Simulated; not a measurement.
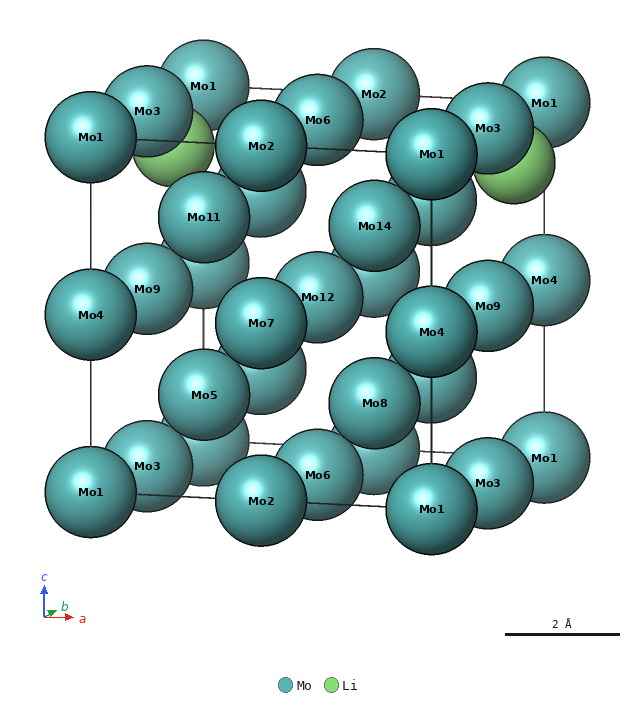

Fig. 1: The input geometry (spheres-only view of the cell of the calculation, seen slightly off an axis; atoms are numbered from 1 in the order of the input). An atom can appear more than once, as a periodic image.

**Geometry relaxation of LiMo₁₆ (part 1 of 2)**

System: LiMo₁₆ (defect cell, 17 atoms in the cell).
Method: DFT LDA, scalar-relativistic, plane waves, PAW, no spin polarisation.

It belongs to a series of runs on one base structure; here: end point B relaxed. Figures and captions count atoms from 1; the log counts them from 0 in places.

## Input file
```yaml
crystal:
  lattice:
    - [6.3, 0.0, 0.0]
    - [0.0, 6.3, 0.0]
    - [0.0, 0.0, 6.3]
  atoms:
    - { symbol: Mo, position: [0.0, 0.0, 0.0] }
    - { symbol: Mo, position: [0.5, 0.0, 0.0] }
    - { symbol: Mo, position: [0.0, 0.5, 0.0] }
    - { symbol: Mo, position: [0.0, 0.0, 0.5] }
    - { symbol: Mo, position: [0.25, 0.25, 0.25] }
    - { symbol: Mo, position: [0.5, 0.5, 0.0] }
    - { symbol: Mo, position: [0.5, 0.0, 0.5] }
    - { symbol: Mo, position: [0.75, 0.25, 0.25] }
    - { symbol: Mo, position: [0.0, 0.5, 0.5] }
    - { symbol: Mo, position: [0.25, 0.75, 0.25] }
    - { symbol: Mo, position: [0.25, 0.25, 0.75] }
    - { symbol: Mo, position: [0.5, 0.5, 0.5] }
    - { symbol: Mo, position: [0.75, 0.75, 0.25] }
    - { symbol: Mo, position: [0.75, 0.25, 0.75] }
    - { symbol: Mo, position: [0.25, 0.75, 0.75] }
    - { symbol: Mo, position: [0.75, 0.75, 0.75] }
    - { symbol: Li, position: [-0.00417501, 0.74311022, 0.86814788] }
basis:
  ecutwfc: 420.0
kpoints:
  mp_grid: { grid: [3, 3, 3] }
hamiltonian:
  xc: lda
scf:
  occupations: { method: gaussian, width: 0.05 }
  lower_state_search: "off"
relax:
  f_tol: 0.03
  max_steps: 60
  adjacent_minimum: "off"
```

Machine: 4 threads of AMD EPYC (Zen 5), 16 GiB of memory available, shared host.

Command:
```bash
dft run input.yaml --threads 4 --pin off --max-ram 10240MiB --backend cpu --events-out ev --progress --plain --runs-dir out
```

## Log
```
Engine: dft, x86_64-unknown-linux-gnu
Pseudopotentials: kind: paw
Pseudopotential: Mo, paw, valence charge 14, recommended cutoff 420 eV (normal), Mo.paw
Pseudopotential: Li, paw, valence charge 3, recommended cutoff 420 eV (normal), Li.paw
Functional definition: SPW92
  exchange = slater_x
  correlation = pw_c
Crystal: 17 atoms, lattice volume = 250.047 Å³
Basis set: ecut = 420 eV, 4945 PW (Γ)
Bands: 137, of which v1, the nominal top of the filled ones, is band 114 counted from 1 (113 counted from 0)
Symmetry: 1 space group operations
Space group: P1 (ITA 1), of the structure as read, at distance tolerance 6.3e-5 Å
k-points: 14 of 27 (time reversal used)
Non-local potential: Mo, projectors of the file, l = 0: 3, l = 1: 2, l = 2: 2, l = 3: 1
Non-local potential: Li, projectors of the file, l = 0: 3, l = 1: 2, l = 2: 1
PAW form: soft (Blöchl's): semilocal exchange-correlation on the pseudo side does not see the compensation charge
PAW frozen core: Mo, regenerated for the run's functional, and the local potential with it (the file was generated under x = pbe(κ = 0.804, μ = 0.2195149727645171), c = pbe(β = 0.06672455060314922))
PAW one-centre angular grid: Mo, 590 points (default); XC on 64 Gauss nodes
PAW one-centre angular grid: Li, 110 points (default); XC on 64 Gauss nodes
Initial density: superposition of atomic densities (neutral atoms: chi_scale 0, normalization atom), corrected by the library's trained network
Initial wavefunctions: pseudopotential atomic-orbital guess
Functional: x = slater, c = lda
SCF iter   1: F=—  HF=-77677.798023 eV  |F-HF|=—  |Δ(HF+E_count)|=         —  Δρ=1.60e-2  dr2=1.82e0  ethr=1.77e-3  ⟨swp⟩=4.7  Hψ=6230  notcnv=0
preconditioner: auto → Kerker (q_TF=auto, 2.685 Å⁻¹)  [metal: Δε(μ)=0.020 eV  Ē_g=4.272 eV  σ=0.050 eV  W_gap=0.23  n_scr=80 (ndim 8)  ℏωp=23.1 eV  f_vac=0.000  D(μ)=19.10/eV (n_scr^D=202)]
SCF iter   2: F=—  HF=-77677.669683 eV  |F-HF|=—  |Δ(HF+E_count)|=   1.28e-1  Δρ=8.40e-3  dr2=5.32e-1  ethr=8.01e-4  ⟨swp⟩=1.6  Hψ=2251  notcnv=0  defer=23
SCF iter   3: F=—  HF=-77677.615110 eV  |F-HF|=—  |Δ(HF+E_count)|=   5.46e-2  Δρ=1.16e-3  dr2=1.19e-2  ethr=2.34e-4  ⟨swp⟩=2.0  Hψ=2255  notcnv=0  defer=158
SCF iter   4: F=—  HF=-77677.612799 eV  |F-HF|=—  |Δ(HF+E_count)|=   2.31e-3  Δρ=2.17e-4  dr2=2.96e-4  ethr=5.22e-6  ⟨swp⟩=2.0  Hψ=2578  notcnv=0  defer=198
iter 5 did not close the SCF: its close was put off for the readings that it lacked (scf_convergence_deferred on its scf_iter line)
SCF iter   5: F=-77677.612751 eV  HF=-77677.612755 eV  |F-HF|=4.39e-6  |Δ(HF+E_count)|=   4.36e-5  Δρ=4.47e-5  dr2=6.28e-6  ethr=1.30e-7  ⟨swp⟩=2.0  Hψ=2400  notcnv=0  defer=213
SCF iter   6: F=-77677.612754 eV  HF=-77677.612754 eV  |F-HF|=1.61e-7  |Δ(HF+E_count)|=   1.20e-6  Δρ=8.38e-6  dr2=2.39e-7  ethr=2.77e-9  ⟨swp⟩=2.0  Hψ=5176  notcnv=0
SCF 1 converged in 6 iterations: F = -77677.612754 eV  dr2 = 2.39e-7
  greatest PAW one-centre occupation: 1.004 electrons in one spin orbital (limit 2), on the Li atom at site 16 (counted from 0), in its partial waves of l = 0
relax step   1: F+E_penalty+E_count = -77677.61275363 eV  Δ(F+E_penalty+E_count) = +0.000e0 eV  max|allowed force component| = 7.566e0 eV/Å  Δτ_max = 0.0000 Å  (6 SCF iters, dr2 threshold 2.25e-5 eV, accepted)
Initial density: handed on by an earlier stage of this run
Initial wavefunctions: those handed on with the density
iter 1 solved again at ethr=6.44e-4 eV; its pass at ethr=3.10e-3 eV (dr2=1.46e0 eV) is discarded
SCF iter   1: F=—  HF=-77680.745492 eV  |F-HF|=—  |Δ(HF+E_count)|=         —  Δρ=1.84e-2  dr2=1.44e0  ethr=6.44e-4  ⟨swp⟩=1.0  Hψ=6994  notcnv=0  defer=87
preconditioner: auto → Kerker (q_TF=auto, 2.685 Å⁻¹)  [metal: Δε(μ)=0.047 eV  Ē_g=4.273 eV  σ=0.050 eV  W_gap=0.49  n_scr=80 (ndim 8)  ℏωp=23.1 eV  f_vac=0.000  D(μ)=11.13/eV (n_scr^D=92)]
SCF iter   2: F=—  HF=-77680.624230 eV  |F-HF|=—  |Δ(HF+E_count)|=   1.21e-1  Δρ=1.02e-2  dr2=4.42e-1  ethr=6.33e-4  ⟨swp⟩=1.3  Hψ=1694  notcnv=0  defer=89
SCF iter   3: F=—  HF=-77680.561859 eV  |F-HF|=—  |Δ(HF+E_count)|=   6.24e-2  Δρ=1.23e-3  dr2=1.03e-2  ethr=1.95e-4  ⟨swp⟩=2.3  Hψ=2261  notcnv=0  defer=138
SCF iter   4: F=—  HF=-77680.559699 eV  |F-HF|=—  |Δ(HF+E_count)|=   2.16e-3  Δρ=3.07e-4  dr2=3.34e-4  ethr=4.53e-6  ⟨swp⟩=2.0  Hψ=3039  notcnv=0  defer=228
iter 5 did not close the SCF: its close was put off for the readings that it lacked (scf_convergence_deferred on its scf_iter line)
SCF iter   5: F=-77680.559626 eV  HF=-77680.559633 eV  |F-HF|=7.26e-6  |Δ(HF+E_count)|=   6.59e-5  Δρ=4.31e-5  dr2=9.09e-6  ethr=1.47e-7  ⟨swp⟩=2.0  Hψ=3058  notcnv=0  defer=228
SCF iter   6: F=-77680.559632 eV  HF=-77680.559632 eV  |F-HF|=1.80e-7  |Δ(HF+E_count)|=   1.27e-6  Δρ=9.18e-6  dr2=2.53e-7  ethr=4.00e-9  ⟨swp⟩=1.0  Hψ=5037  notcnv=0
SCF 2 converged in 6 iterations: F = -77680.559632 eV  dr2 = 2.53e-7
  greatest PAW one-centre occupation: 1.003 electrons in one spin orbital (limit 2), on the Li atom at site 16 (counted from 0), in its partial waves of l = 0
relax step   2: F+E_penalty+E_count = -77680.55963169 eV  Δ(F+E_penalty+E_count) = -2.947e0 eV  max|allowed force component| = 4.046e0 eV/Å  Δτ_max = 0.1408 Å  (6 SCF iters, dr2 threshold 1.00e-4 eV, accepted)
iter 1 solved again at ethr=4.34e-4 eV; its pass at ethr=3.10e-3 eV (dr2=9.86e-1 eV) is discarded
SCF iter   1: F=—  HF=-77681.888011 eV  |F-HF|=—  |Δ(HF+E_count)|=         —  Δρ=1.76e-2  dr2=9.91e-1  ethr=4.34e-4  ⟨swp⟩=1.3  Hψ=6979  notcnv=0  defer=105
preconditioner: auto → Kerker (q_TF=auto, 2.685 Å⁻¹)  [metal: Δε(μ)=0.070 eV  Ē_g=4.292 eV  σ=0.050 eV  W_gap=0.49  n_scr=80 (ndim 8)  ℏωp=23.1 eV  f_vac=0.000  D(μ)=6.54/eV (n_scr^D=32)]
SCF iter   2: F=—  HF=-77681.772141 eV  |F-HF|=—  |Δ(HF+E_count)|=   1.16e-1  Δρ=9.88e-3  dr2=3.00e-1  ethr=4.34e-4  ⟨swp⟩=1.3  Hψ=1687  notcnv=0  defer=105
SCF iter   3: F=—  HF=-77681.714372 eV  |F-HF|=—  |Δ(HF+E_count)|=   5.78e-2  Δρ=1.21e-3  dr2=6.77e-3  ethr=1.32e-4  ⟨swp⟩=2.1  Hψ=2437  notcnv=0  defer=138
SCF iter   4: F=—  HF=-77681.712722 eV  |F-HF|=—  |Δ(HF+E_count)|=   1.65e-3  Δρ=2.66e-4  dr2=2.11e-4  ethr=2.98e-6  ⟨swp⟩=2.0  Hψ=3284  notcnv=0  defer=238
iter 5 did not close the SCF: its close was put off for the readings that it lacked (scf_convergence_deferred on its scf_iter line)
SCF iter   5: F=-77681.712662 eV  HF=-77681.712673 eV  |F-HF|=1.11e-5  |Δ(HF+E_count)|=   4.86e-5  Δρ=4.78e-5  dr2=1.36e-5  ethr=9.29e-8  ⟨swp⟩=2.0  Hψ=3047  notcnv=0  defer=238
SCF iter   6: F=-77681.712671 eV  HF=-77681.712671 eV  |F-HF|=2.75e-7  |Δ(HF+E_count)|=   2.29e-6  Δρ=1.02e-5  dr2=3.95e-7  ethr=5.98e-9  ⟨swp⟩=1.0  Hψ=5021  notcnv=0
SCF 3 converged in 6 iterations: F = -77681.712671 eV  dr2 = 3.95e-7
  greatest PAW one-centre occupation: 1.002 electrons in one spin orbital (limit 2), on the Li atom at site 16 (counted from 0), in its partial waves of l = 0
relax step   3: F+E_penalty+E_count = -77681.71267064 eV  Δ(F+E_penalty+E_count) = -1.153e0 eV  max|allowed force component| = 1.049e0 eV/Å  Δτ_max = 0.2000 Å  (6 SCF iters, dr2 threshold 1.00e-4 eV, accepted)
iter 1 solved again at ethr=6.84e-4 eV; its pass at ethr=3.10e-3 eV (dr2=1.55e0 eV) is discarded
SCF iter   1: F=—  HF=-77682.153201 eV  |F-HF|=—  |Δ(HF+E_count)|=         —  Δρ=1.79e-2  dr2=1.57e0  ethr=6.84e-4  ⟨swp⟩=1.0  Hψ=6929  notcnv=0  defer=91
preconditioner: auto → Kerker (q_TF=auto, 2.685 Å⁻¹)  [metal: Δε(μ)=0.038 eV  Ē_g=4.320 eV  σ=0.050 eV  W_gap=0.40  n_scr=80 (ndim 8)  ℏωp=23.1 eV  f_vac=0.000  D(μ)=9.75/eV (n_scr^D=80)]
SCF iter   2: F=—  HF=-77682.014315 eV  |F-HF|=—  |Δ(HF+E_count)|=   1.39e-1  Δρ=9.83e-3  dr2=4.39e-1  ethr=6.84e-4  ⟨swp⟩=1.3  Hψ=1691  notcnv=0  defer=91
SCF iter   3: F=—  HF=-77681.948210 eV  |F-HF|=—  |Δ(HF+E_count)|=   6.61e-2  Δρ=1.22e-3  dr2=7.10e-3  ethr=1.93e-4  ⟨swp⟩=2.1  Hψ=2200  notcnv=0  defer=134
SCF iter   4: F=—  HF=-77681.946270 eV  |F-HF|=—  |Δ(HF+E_count)|=   1.94e-3  Δρ=2.58e-4  dr2=2.18e-4  ethr=3.13e-6  ⟨swp⟩=2.0  Hψ=2576  notcnv=0  defer=231
iter 5 did not close the SCF: its close was put off for the readings that it lacked (scf_convergence_deferred on its scf_iter line)
SCF iter   5: F=-77681.946211 eV  HF=-77681.946218 eV  |F-HF|=7.10e-6  |Δ(HF+E_count)|=   5.13e-5  Δρ=4.86e-5  dr2=9.68e-6  ethr=9.59e-8  ⟨swp⟩=2.0  Hψ=2366  notcnv=0  defer=231
SCF iter   6: F=-77681.946216 eV  HF=-77681.946216 eV  |F-HF|=3.60e-7  |Δ(HF+E_count)|=   2.02e-6  Δρ=1.08e-5  dr2=4.94e-7  ethr=4.26e-9  ⟨swp⟩=2.0  Hψ=4777  notcnv=0
SCF 4 converged in 6 iterations: F = -77681.946216 eV  dr2 = 4.94e-7
  greatest PAW one-centre occupation: 1.001 electrons in one spin orbital (limit 2), on the Li atom at site 16 (counted from 0), in its partial waves of l = 0
relax step   4: F+E_penalty+E_count = -77681.94621592 eV  Δ(F+E_penalty+E_count) = -2.335e-1 eV  max|allowed force component| = 7.738e-1 eV/Å  Δτ_max = 0.2000 Å  (6 SCF iters, dr2 threshold 7.39e-5 eV, accepted)
SCF iter   1: F=—  HF=-77682.010814 eV  |F-HF|=—  |Δ(HF+E_count)|=         —  Δρ=5.23e-3  dr2=9.69e-2  ethr=5.51e-4  ⟨swp⟩=3.1  Hψ=3237  notcnv=0  defer=232
preconditioner: auto → Kerker (q_TF=auto, 2.685 Å⁻¹)  [metal: Δε(μ)=0.042 eV  Ē_g=4.313 eV  σ=0.050 eV  W_gap=0.39  n_scr=80 (ndim 8)  ℏωp=23.1 eV  f_vac=0.000  D(μ)=8.19/eV (n_scr^D=56)]
SCF iter   2: F=—  HF=-77682.002801 eV  |F-HF|=—  |Δ(HF+E_count)|=   8.01e-3  Δρ=2.94e-3  dr2=2.87e-2  ethr=4.27e-5  ⟨swp⟩=1.0  Hψ=2212  notcnv=0  defer=232
SCF iter   3: F=—  HF=-77681.998456 eV  |F-HF|=—  |Δ(HF+E_count)|=   4.34e-3  Δρ=3.13e-4  dr2=3.07e-4  ethr=1.27e-5  ⟨swp⟩=2.0  Hψ=2158  notcnv=0  defer=232
iter 4 did not close the SCF: its close was put off for the readings that it lacked (scf_convergence_deferred on its scf_iter line)
SCF iter   4: F=-77681.998382 eV  HF=-77681.998399 eV  |F-HF|=1.61e-5  |Δ(HF+E_count)|=   5.79e-5  Δρ=5.80e-5  dr2=1.99e-5  ethr=1.35e-7  ⟨swp⟩=2.0  Hψ=2367  notcnv=0  defer=232
iter 5 did not close the SCF: its close was put off for the readings that it lacked (scf_convergence_deferred on its scf_iter line)
SCF iter   5: F=-77681.998395 eV  HF=-77681.998396 eV  |F-HF|=3.88e-7  |Δ(HF+E_count)|=   2.84e-6  Δρ=1.25e-5  dr2=5.39e-7  ethr=8.76e-9  ⟨swp⟩=2.0  Hψ=2366  notcnv=0  defer=232
SCF iter   6: F=-77681.998396 eV  HF=-77681.998396 eV  |F-HF|=8.38e-9  |Δ(HF+E_count)|=   1.22e-7  Δρ=2.37e-6  dr2=1.48e-8  ethr=2.38e-10  ⟨swp⟩=1.0  Hψ=4344  notcnv=0
SCF 5 converged in 6 iterations: F = -77681.998396 eV  dr2 = 1.48e-8
relax step   5: F+E_penalty+E_count = -77681.99839563 eV  Δ(F+E_penalty+E_count) = -5.218e-2 eV  max|allowed force component| = 4.843e-1 eV/Å  Δτ_max = 0.0446 Å  (6 SCF iters, dr2 threshold 4.02e-5 eV, accepted)
iter 1 solved again at ethr=4.15e-4 eV; its pass at ethr=3.10e-3 eV (dr2=9.41e-1 eV) is discarded
SCF iter   1: F=—  HF=-77682.229994 eV  |F-HF|=—  |Δ(HF+E_count)|=         —  Δρ=1.29e-2  dr2=9.46e-1  ethr=4.15e-4  ⟨swp⟩=1.1  Hψ=6487  notcnv=0  defer=229
preconditioner: auto → Resta (q_TF=auto, 2.685 Å⁻¹)  ε∞=29.6  [insulator: Δε(μ)=0.096 eV  Ē_g=4.322 eV  σ=0.050 eV  W_gap=0.83  n_scr=80 (ndim 8)  ℏωp=23.1 eV  f_vac=0.000  D(μ)=3.55/eV (n_scr^D=18)  ε∞_Penn≈29.6]
SCF iter   2: F=—  HF=-77682.144069 eV  |F-HF|=—  |Δ(HF+E_count)|=   8.59e-2  Δρ=6.64e-3  dr2=2.21e-1  ethr=4.15e-4  ⟨swp⟩=1.8  Hψ=1710  notcnv=0  defer=229
SCF iter   3: F=—  HF=-77682.111217 eV  |F-HF|=—  |Δ(HF+E_count)|=   3.29e-2  Δρ=8.94e-4  dr2=2.77e-3  ethr=9.72e-5  ⟨swp⟩=2.1  Hψ=2249  notcnv=0  defer=229
SCF iter   4: F=—  HF=-77682.110236 eV  |F-HF|=—  |Δ(HF+E_count)|=   9.81e-4  Δρ=1.43e-4  dr2=4.37e-5  ethr=1.22e-6  ⟨swp⟩=2.0  Hψ=2568  notcnv=0  defer=229
iter 5 did not close the SCF: its close was put off for the readings that it lacked (scf_convergence_deferred on its scf_iter line)
SCF iter   5: F=-77682.110225 eV  HF=-77682.110226 eV  |F-HF|=1.11e-6  |Δ(HF+E_count)|=   9.68e-6  Δρ=2.61e-5  dr2=1.84e-6  ethr=1.93e-8  ⟨swp⟩=2.0  Hψ=2907  notcnv=0  defer=229
SCF iter   6: F=-77682.110225 eV  HF=-77682.110225 eV  |F-HF|=3.15e-8  |Δ(HF+E_count)|=   4.78e-7  Δρ=5.16e-6  dr2=6.41e-8  ethr=8.09e-10  ⟨swp⟩=1.0  Hψ=4877  notcnv=0
SCF 6 converged in 6 iterations: F = -77682.110225 eV  dr2 = 6.41e-8
relax step   6: F+E_penalty+E_count = -77682.11022544 eV  Δ(F+E_penalty+E_count) = -1.118e-1 eV  max|allowed force component| = 2.473e-1 eV/Å  Δτ_max = 0.2000 Å  (6 SCF iters, dr2 threshold 9.19e-5 eV, accepted)
iter 1 solved again at ethr=4.00e-4 eV; its pass at ethr=3.10e-3 eV (dr2=9.09e-1 eV) is discarded
SCF iter   1: F=—  HF=-77682.283189 eV  |F-HF|=—  |Δ(HF+E_count)|=         —  Δρ=1.31e-2  dr2=9.09e-1  ethr=4.00e-4  ⟨swp⟩=1.0  Hψ=6553  notcnv=0  defer=225
preconditioner: auto → Resta (q_TF=auto, 2.685 Å⁻¹)  ε∞=29.6  [insulator: Δε(μ)=0.055 eV  Ē_g=4.321 eV  σ=0.050 eV  W_gap=0.54  n_scr=80 (ndim 8)  ℏωp=23.1 eV  f_vac=0.000  D(μ)=3.59/eV (n_scr^D=18)  ε∞_Penn≈29.6]
SCF iter   2: F=—  HF=-77682.199662 eV  |F-HF|=—  |Δ(HF+E_count)|=   8.35e-2  Δρ=6.79e-3  dr2=2.12e-1  ethr=4.00e-4  ⟨swp⟩=1.8  Hψ=1709  notcnv=0  defer=225
SCF iter   3: F=—  HF=-77682.168045 eV  |F-HF|=—  |Δ(HF+E_count)|=   3.16e-2  Δρ=9.22e-4  dr2=2.88e-3  ethr=9.32e-5  ⟨swp⟩=2.0  Hψ=2245  notcnv=0  defer=225
SCF iter   4: F=—  HF=-77682.167095 eV  |F-HF|=—  |Δ(HF+E_count)|=   9.51e-4  Δρ=1.47e-4  dr2=4.37e-5  ethr=1.27e-6  ⟨swp⟩=2.0  Hψ=2565  notcnv=0  defer=241
iter 5 did not close the SCF: its close was put off for the readings that it lacked (scf_convergence_deferred on its scf_iter line)
SCF iter   5: F=-77682.167085 eV  HF=-77682.167086 eV  |F-HF|=1.41e-6  |Δ(HF+E_count)|=   8.41e-6  Δρ=2.85e-5  dr2=2.24e-6  ethr=1.92e-8  ⟨swp⟩=2.0  Hψ=2357  notcnv=0  defer=241
SCF iter   6: F=-77682.167086 eV  HF=-77682.167086 eV  |F-HF|=3.68e-8  |Δ(HF+E_count)|=   4.67e-7  Δρ=5.47e-6  dr2=7.16e-8  ethr=9.88e-10  ⟨swp⟩=2.0  Hψ=4866  notcnv=0
SCF 7 converged in 6 iterations: F = -77682.167086 eV  dr2 = 7.16e-8
relax step   7: F+E_penalty+E_count = -77682.16708560 eV  Δ(F+E_penalty+E_count) = -5.686e-2 eV  max|allowed force component| = 4.534e-1 eV/Å  Δτ_max = 0.1917 Å  (6 SCF iters, dr2 threshold 1.59e-5 eV, accepted)
SCF iter   1: F=—  HF=-77682.261590 eV  |F-HF|=—  |Δ(HF+E_count)|=         —  Δρ=9.33e-3  dr2=4.20e-1  ethr=2.06e-3  ⟨swp⟩=3.4  Hψ=4150  notcnv=0  defer=210
preconditioner: auto → Resta (q_TF=auto, 2.685 Å⁻¹)  ε∞=29.7  [insulator: Δε(μ)=0.053 eV  Ē_g=4.319 eV  σ=0.050 eV  W_gap=0.54  n_scr=80 (ndim 8)  ℏωp=23.1 eV  f_vac=0.000  D(μ)=5.12/eV (n_scr^D=26)  ε∞_Penn≈29.7]
SCF iter   2: F=—  HF=-77682.219598 eV  |F-HF|=—  |Δ(HF+E_count)|=   4.20e-2  Δρ=4.94e-3  dr2=1.02e-1  ethr=1.85e-4  ⟨swp⟩=1.1  Hψ=2213  notcnv=0  defer=245
SCF iter   3: F=—  HF=-77682.204115 eV  |F-HF|=—  |Δ(HF+E_count)|=   1.55e-2  Δρ=6.40e-4  dr2=8.69e-4  ethr=4.48e-5  ⟨swp⟩=2.0  Hψ=2654  notcnv=0  defer=245
SCF iter   4: F=—  HF=-77682.203621 eV  |F-HF|=—  |Δ(HF+E_count)|=   4.94e-4  Δρ=9.94e-5  dr2=2.91e-5  ethr=3.83e-7  ⟨swp⟩=2.0  Hψ=2350  notcnv=0  defer=245
iter 5 did not close the SCF: its close was put off for the readings that it lacked (scf_convergence_deferred on its scf_iter line)
SCF iter   5: F=-77682.203615 eV  HF=-77682.203616 eV  |F-HF|=8.40e-7  |Δ(HF+E_count)|=   4.71e-6  Δρ=2.32e-5  dr2=1.40e-6  ethr=1.28e-8  ⟨swp⟩=2.0  Hψ=2402  notcnv=0  defer=245
SCF iter   6: F=-77682.203616 eV  HF=-77682.203616 eV  |F-HF|=1.90e-8  |Δ(HF+E_count)|=   3.23e-7  Δρ=4.02e-6  dr2=3.75e-8  ethr=6.18e-10  ⟨swp⟩=1.0  Hψ=5006  notcnv=0
SCF 8 converged in 6 iterations: F = -77682.203616 eV  dr2 = 3.75e-8
relax step   8: F+E_penalty+E_count = -77682.20361587 eV  Δ(F+E_penalty+E_count) = -3.653e-2 eV  max|allowed force component| = 6.168e-2 eV/Å  Δτ_max = 0.1312 Å  (6 SCF iters, dr2 threshold 5.36e-5 eV, accepted)
SCF iter   1: F=—  HF=-77682.205675 eV  |F-HF|=—  |Δ(HF+E_count)|=         —  Δρ=9.75e-4  dr2=3.33e-3  ethr=1.93e-5  ⟨swp⟩=2.2  Hψ=3145  notcnv=0  defer=245
preconditioner: auto → Resta (q_TF=auto, 2.685 Å⁻¹)  ε∞=29.7  [insulator: Δε(μ)=0.062 eV  Ē_g=4.317 eV  σ=0.050 eV  W_gap=0.60  n_scr=80 (ndim 8)  ℏωp=23.1 eV  f_vac=0.000  D(μ)=4.92/eV (n_scr^D=26)  ε∞_Penn≈29.7]
SCF iter   2: F=—  HF=-77682.205323 eV  |F-HF|=—  |Δ(HF+E_count)|=   3.52e-4  Δρ=5.45e-4  dr2=8.93e-4  ethr=1.47e-6  ⟨swp⟩=1.0  Hψ=2212  notcnv=0  defer=245
SCF iter   3: F=—  HF=-77682.205158 eV  |F-HF|=—  |Δ(HF+E_count)|=   1.65e-4  Δρ=6.25e-5  dr2=6.86e-6  ethr=3.94e-7  ⟨swp⟩=2.0  Hψ=2312  notcnv=0  defer=245
SCF iter   4: F=—  HF=-77682.204864 eV  |F-HF|=—  |Δ(HF+E_count)|=   2.94e-4  Δρ=9.57e-6  dr2=2.42e-7  ethr=3.02e-9  ⟨swp⟩=2.0  Hψ=2353  notcnv=0  defer=245
iter 5 did not close the SCF: its close was put off for the readings that it lacked (scf_convergence_deferred on its scf_iter line)
SCF iter   5: F=-77682.204864 eV  HF=-77682.204864 eV  |F-HF|=5.38e-9  |Δ(HF+E_count)|=   2.63e-8  Δρ=1.93e-6  dr2=8.88e-9  ethr=1.07e-10  ⟨swp⟩=2.0  Hψ=3045  notcnv=0  defer=245
SCF iter   6: F=-77682.204864 eV  HF=-77682.204864 eV  |F-HF|=1.75e-10  |Δ(HF+E_count)|=   1.89e-9  Δρ=3.39e-7  dr2=2.99e-10  ethr=3.91e-12  ⟨swp⟩=1.0  Hψ=5012  notcnv=0
SCF 9 converged in 6 iterations: F = -77682.204864 eV  dr2 = 2.99e-10
relax step   9: F+E_penalty+E_count = -77682.20486387 eV  Δ(F+E_penalty+E_count) = -1.248e-3 eV  max|allowed force component| = 1.093e-2 eV/Å  Δτ_max = 0.0100 Å  (6 SCF iters, accepted)
```

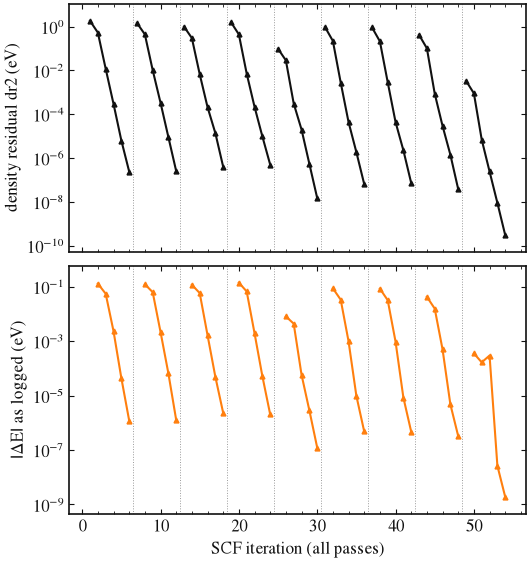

Fig. 2: Convergence of the self-consistent field: density residual dr2 and size of the energy change against the SCF iteration. The dotted lines part the SCF passes of the relaxation: geometry steps, rejected trials and re-solves on a re-selected basis. The 9 passes take 6 iterations each, 54 in all.

The LDA relaxation behind this (17 atoms in its input) needed 31 s of wall time on 4 threads of AMD EPYC 9R45 (Zen 5). The machine was shared with other jobs. The program was a development build.
